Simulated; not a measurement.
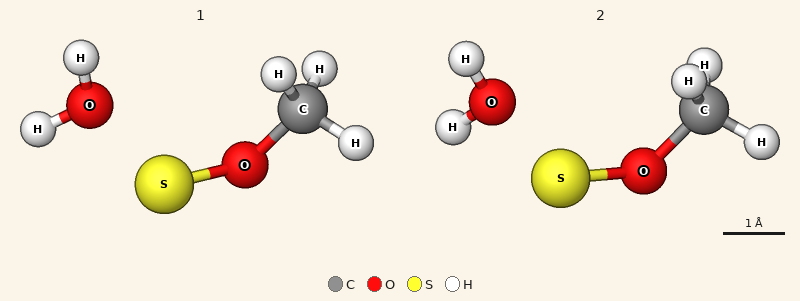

Two geometries of CH₅O₂S (charge +1), drawn at one scale. One is the start of a relaxation, the other its converged end. The picture is a ball-and-stick view, seen face on.

Computed with RKS B3LYP/def2-SVP. Settings: no spin polarisation; force threshold 0.015 eV/Å; at most 40 steps.

### Which one is relaxed?

Structure 2 is the relaxed one. The run was meant to prepare an end point of a later path (torsion) calculation, from a guessed geometry; whether the relaxed structure still is that end point isn't judged here. After 7 accepted moves (9 points after the start) the energy has fallen by 11.0 kJ/mol. The largest force component goes from 1.4 to 0.011 eV/Å. The line search rejected the trial steps at points 3, 8 of the run, counted from 0. The largest move after the best rigid fit is that of an H atom, 0.40 Å. Largest moves by element: H 0.40 Å, S 0.27 Å, O 0.20 Å, C 0.02 Å. Some distances before and after: C–O 1.429 → 1.465 Å, O–S 1.538 → 1.571 Å, C–H 1.090 → 1.098 Å, H–O 0.975 → 0.979 Å. Among the angles between lasting bonds that change: O–C–H 108.0° → 105.4°. Among other motions, groups turn about C–O by about 20°. The run took 36 s on 1 thread of Arm Neoverse V1 (shared host), peak memory 0.16 GiB.
